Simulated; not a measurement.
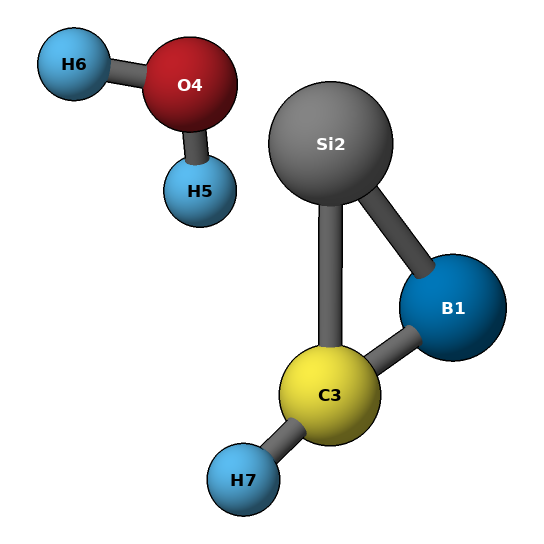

The questions are on Mulliken charges. Computed geometry: PBE0-D4/def2-TZVP optimisation. No frequency run is at hand to confirm it as a minimum. Method: RKS PBE0-D4/def2-TZVP.

Q: Which atom carries the highest charge (most positive or least negative)?

A: H5 (0.35 e).

Q: And the lowest?

A: O4 (−0.53 e).

Give the Mulliken charges atom by atom.

```
atom  value (e)
  B1      −0.31
 Si2       0.08
  C3      −0.10
  O4      −0.53
  H5       0.35
  H6       0.34
  H7       0.16
```

Mulliken values depend strongly on the basis set and can even reverse the polarity of a bond.

Time and hardware: the PBE0-D4/def2-TZVP run behind this (7 atoms in its input) took 25 s of wall time on 2 threads of Arm Neoverse V1. The host was shared, so the time is rough. The program was a development build.
